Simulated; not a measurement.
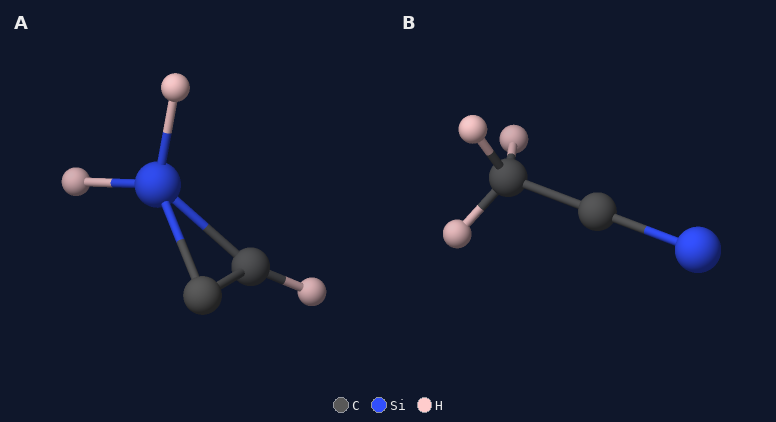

2 stationary structures of one formula. Charge −1, singlet. Geometries: PBE-D4/def2-SVPD. Electronic energies: PBE-D4/def2-SVPD, without zero-point energy. No frequency run is at hand to confirm each as a minimum.

**Which is lowest in energy, and by how much?**

B is lowest; A lies 96.2 kJ/mol above it (Cs).

Run times: of two timed runs behind this (inputs of 6 atoms), the shorter took 7.5 s of wall time and the longer 32 s, on 2 threads of Arm Neoverse V2. The hosts were shared, and the program was a development build.
